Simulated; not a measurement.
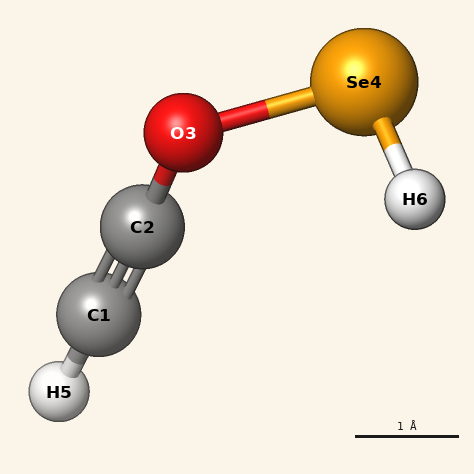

Orthographic view with a scale bar. Computed geometry: PBE0-D4/def2-TZVP optimisation. No frequency run is at hand to confirm it as a minimum.

Give an XYZ file in the frame of the picture: x to the right, y up, z towards the viewer, origin at the mean of the atomic positions.

```xyz
6
C2H2OSe
C   -1.09  -0.88  -0.86
C   -0.67  -0.02  -0.14
O   -0.26   0.90   0.67
Se   1.51   1.40   0.53
H   -1.48  -1.64  -1.50
H    2.00   0.25   1.30
```

Cost: the PBE0-D4/def2-TZVP relaxation behind this (6 atoms in its input) needed 27 s of wall time on 2 threads of Arm Neoverse V1. The host was shared with other jobs. The program was a development build.
